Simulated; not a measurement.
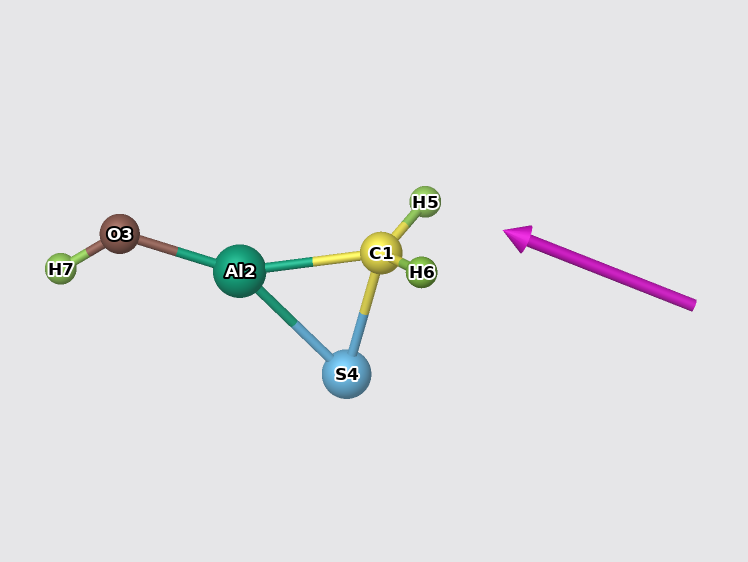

The arrow beside the molecule shows the direction of the dipole moment, from the negative to the positive end (its length means nothing). Computed geometry: PBE0-D4/def2-TZVP optimisation. No frequency run is at hand to confirm it as a minimum. Level of theory: RKS PBE0-D4/def2-TZVP.

Question: Estimate the dipole moment.

Answer: 2.24 D; it points from the side of S4, H5, H6 to the side of H7 (the outermost atoms at the two ends).

Time and hardware: the PBE0-D4/def2-TZVP run behind this (7 atoms in its input) took 21 s (wall time) on 2 threads of Arm Neoverse V2. The host was shared, and the program was a development build.
